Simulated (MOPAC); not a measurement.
# CH9GeNSi (SMILES C[SiH2][GeH2][NH2]) at PM3

What is the electrostatic solvation energy at fixed shape (COSMO, acetonitrile) of CH9GeNSi at PM3? 

Program for the calculation: MOPAC 23.2.5.

4 further runs of the same task are left out: 4 set aside as unsound or not needed.

## Step 1: Starting point

The species is CH9GeNSi (13 atoms), meant as a singlet with charge 0. As SMILES, `C[SiH2][GeH2][NH2]`. The shape comes from a force field and isn't a relaxed structure. This is one conformer, not always the lowest.

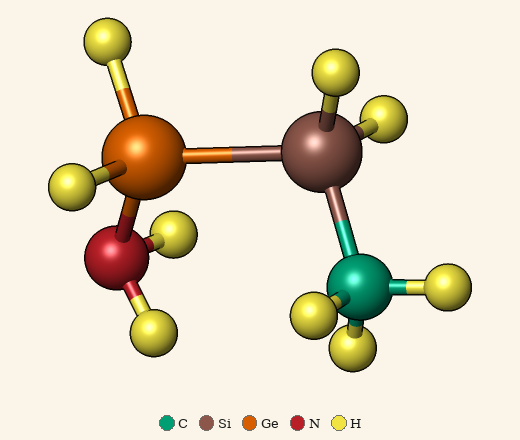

The structure, seen from a chosen angle (carbon teal, silicon brown, germanium orange, nitrogen red, hydrogen yellow).

## Step 2: Energy and forces at PM3

Input file job.mop:

```
DISP BONDS GRADIENTS 1SCF PM3 AUX(PRECISION=6) T=10M THREADS=1
CH9GeNSi gradient

C     -1.364900 +1     1.117600 +1    -0.488800 +1
Si    -0.864400 +1     0.007600 +1     0.858400 +1
Ge     1.355300 +1    -0.455500 +1     0.577600 +1
N      1.739100 +1    -1.200800 +1    -1.094100 +1
H     -1.248400 +1     0.669400 +1    -1.502100 +1
H     -0.825600 +1     2.117600 +1    -0.451400 +1
H     -2.464400 +1     1.394600 +1    -0.370900 +1
H     -1.593400 +1    -1.221900 +1     0.778400 +1
H     -1.073900 +1     0.667200 +1     2.207200 +1
H      2.204700 +1     0.857700 +1     0.731300 +1
H      1.833300 +1    -1.452900 +1     1.709000 +1
H      1.061500 +1    -2.039800 +1    -1.133500 +1
H      1.261700 +1    -0.495400 +1    -1.806200 +1
```

Run with:

```sh
$ mopac job.mop
```

job.out:

```text
MOPAC v23.2.5
PM3 CALCULATION RESULTS
[...]
           Empirical Formula: C H9 N Si Ge  =    13 atoms
      MOLECULAR POINT GROUP   :   C1
[...]
     SCF FIELD WAS ACHIEVED
[...]
                              SUM =         16.54102 KCAL/MOL = FINAL HEAT OF FORMATION
          TOTAL ENERGY            =       -578.81628 EV
          ELECTRONIC ENERGY       =      -1968.42660 EV
          CORE-CORE REPULSION     =       1389.61032 EV
          COSMO AREA              =        142.80 SQUARE ANGSTROMS
          COSMO VOLUME            =        140.76 CUBIC ANGSTROMS
          GRADIENT NORM           =        179.21290          =       49.70472 PER ATOM
          IONIZATION POTENTIAL    =          9.161024 EV
          HOMO LUMO ENERGIES (EV) =         -9.161 -1.672
          NO. OF FILLED LEVELS    =         13
          MOLECULAR WEIGHT        =        135.7643         POINT GROUP:  C1
[...]
                             CARTESIAN COORDINATES
   1    C       -1.364900000     1.117600000    -0.488800000
   2   Si       -0.864400000     0.007600000     0.858400000
   3   Ge        1.355300000    -0.455500000     0.577600000
   4    N        1.739100000    -1.200800000    -1.094100000
   5    H       -1.248400000     0.669400000    -1.502100000
   6    H       -0.825600000     2.117600000    -0.451400000
   7    H       -2.464400000     1.394600000    -0.370900000
   8    H       -1.593400000    -1.221900000     0.778400000
   9    H       -1.073900000     0.667200000     2.207200000
  10    H        2.204700000     0.857700000     0.731300000
  11    H        1.833300000    -1.452900000     1.709000000
  12    H        1.061500000    -2.039800000    -1.133500000
  13    H        1.261700000    -0.495400000    -1.806200000
[...]
              NET ATOMIC CHARGES AND DIPOLE CONTRIBUTIONS
  ATOM NO.   TYPE          CHARGE      No. of ELECS.   s-Pop       p-Pop
    1          C          -0.311063        4.3111     1.16277     3.14829
    2         Si           0.351973        3.6480     0.98307     2.66495
    3         Ge           0.201592        3.7984     0.67512     3.12329
    4          N          -0.172707        5.1727     1.55949     3.61321
    5          H           0.065265        0.9347     0.93473
    6          H           0.067977        0.9320     0.93202
    7          H           0.065231        0.9348     0.93477
    8          H          -0.113180        1.1132     1.11318
    9          H          -0.088262        1.0883     1.08826
   10          H          -0.078449        1.0784     1.07845
   11          H          -0.074756        1.0748     1.07476
   12          H           0.042687        0.9573     0.95731
[...]
 DIPOLE           X         Y         Z       TOTAL
 POINT-CHG.    -0.671     0.294     0.054     0.734
 HYBRID        -1.525     0.431    -0.111     1.588
 SUM           -2.195     0.725    -0.057     2.312
[...]
 * JOB ENDED NORMALLY *
[...]
```

It took 0.04 s on 1 thread of Arm Neoverse N1, shared host.

## Step 3: A single-point energy at PM3 (COSMO acetonitrile)

Input file job.py:

```python
from ase.calculators.mopac import MOPAC
from ase import Atoms

atoms = Atoms(
    ['C', 'Si', 'Ge', 'N', 'H', 'H', 'H', 'H', 'H', 'H', 'H', 'H', 'H'],
    positions=[
        [-1.364900, 1.117600, -0.488800],
        [-0.864400, 0.007600, 0.858400],
        [1.355300, -0.455500, 0.577600],
        [1.739100, -1.200800, -1.094100],
        [-1.248400, 0.669400, -1.502100],
        [-0.825600, 2.117600, -0.451400],
        [-2.464400, 1.394600, -0.370900],
        [-1.593400, -1.221900, 0.778400],
        [-1.073900, 0.667200, 2.207200],
        [2.204700, 0.857700, 0.731300],
        [1.833300, -1.452900, 1.709000],
        [1.061500, -2.039800, -1.133500],
        [1.261700, -0.495400, -1.806200],
    ],
)
mopac = MOPAC(label="job", method="PM3", task="1SCF GRADIENTS EPS=35.7 AUX(PRECISION=6) THREADS=1")
atoms.calc = mopac
epot = atoms.get_potential_energy()
print(f"heat of formation: {epot:.6f} eV")
print("forces (eV/A):")
for sym, f in zip(atoms.get_chemical_symbols(), atoms.get_forces()):
    print(f"{sym:2s} {f[0]:10.5f} {f[1]:10.5f} {f[2]:10.5f}")
print("dipole (e A):", atoms.get_dipole_moment().round(4))
homo, lumo = mopac.get_homo_lumo_levels()
print(f"HOMO {homo:.3f} eV, LUMO {lumo:.3f} eV, gap {lumo - homo:.3f} eV")
```

Run with:

```sh
$ export ASE_MOPAC_COMMAND="mopac PREFIX.mop > /dev/null 2>&1"
$ python job.py
```

The log of the run:

```text
heat of formation: 0.552367 eV
forces (eV/A):
C    -0.90619    1.53839   -0.52967
Si   -0.72720    0.80508    0.69518
Ge    2.49433    0.12371    1.68368
N    -3.92566    0.00155   -2.38596
H    -0.02435    0.41988    0.61079
H    -0.51935   -1.16749   -0.23206
H     1.16638   -0.34820   -0.25168
H    -0.32668   -0.67722    0.05242
H     0.05017   -0.18168   -0.23986
H    -0.58934   -0.71281   -0.04606
H    -0.38177    0.66695   -0.72713
H     1.97808    1.68463   -0.32256
H     1.71156   -2.15280    1.69291
dipole (e A): [-0.6179  0.1882 -0.0196]
HOMO -9.291 eV, LUMO -1.606 eV, gap 7.685 eV
```

The calculator wrote job.mop:

```
PM3 1SCF GRADIENTS EPS=35.7 AUX(PRECISION=6) THREADS=1 DISP RELSCF=0.0001 
Title: ASE calculation

 C  -1.3649 1 1.1176 1 -0.4888 1
 Si -0.8644 1 0.0076 1 0.8584 1
 Ge 1.3553 1 -0.4555 1 0.5776 1
 N  1.7391 1 -1.2008 1 -1.0941 1
 H  -1.2484 1 0.6694 1 -1.5021 1
 H  -0.8256 1 2.1176 1 -0.4514 1
 H  -2.4644 1 1.3946 1 -0.3709 1
 H  -1.5934 1 -1.2219 1 0.7784 1
 H  -1.0739 1 0.6672 1 2.2072 1
 H  2.2047 1 0.8577 1 0.7313 1
 H  1.8333 1 -1.4529 1 1.709 1
 H  1.0615 1 -2.0398 1 -1.1335 1
 H  1.2617 1 -0.4954 1 -1.8062 1
```

Wall time 0.28 s (1 thread of Arm Neoverse N1, shared host).

## Step 4: Outcome

Level: PM3.

| quantity | value |
| --- | --- |
| gas phase: total energy | -21.27111 Eh |
| gas phase: dipole moment | 2.31 D |
| gas phase: HOMO energy | -9.16 eV |
| gas phase: LUMO energy | -1.67 eV |
| gas phase: HOMO–LUMO gap | 7.49 eV |
| gas phase: heat of formation at this unrelaxed shape | 16.5 kcal/mol |
| gas phase: largest force on an atom | 4.723 eV/Å |
| COSMO, acetonitrile: total energy | -21.27717 Eh |
| COSMO, acetonitrile: dipole moment | 3.10 D |
| COSMO, acetonitrile: HOMO energy | -9.29 eV |
| COSMO, acetonitrile: LUMO energy | -1.61 eV |
| COSMO, acetonitrile: HOMO–LUMO gap | 7.69 eV |
| COSMO, acetonitrile: heat of formation at this unrelaxed shape | 12.7 kcal/mol |
| COSMO, acetonitrile: largest force on an atom | 4.594 eV/Å |
| energy change from gas to solvent at fixed shape | -0.165 eV |

**Reading.** The solvent model (COSMO, acetonitrile) lowers the energy by 0.16 eV (−3.8 kcal/mol) at the same shape. It holds the electrostatic part alone, without cavity or dispersion terms. The largest force (COSMO, acetonitrile) is 4.59 eV/Å: the shape isn't a stationary point for this species at this level. The largest force (gas phase) is 4.72 eV/Å: the shape isn't a stationary point for this species at this level.
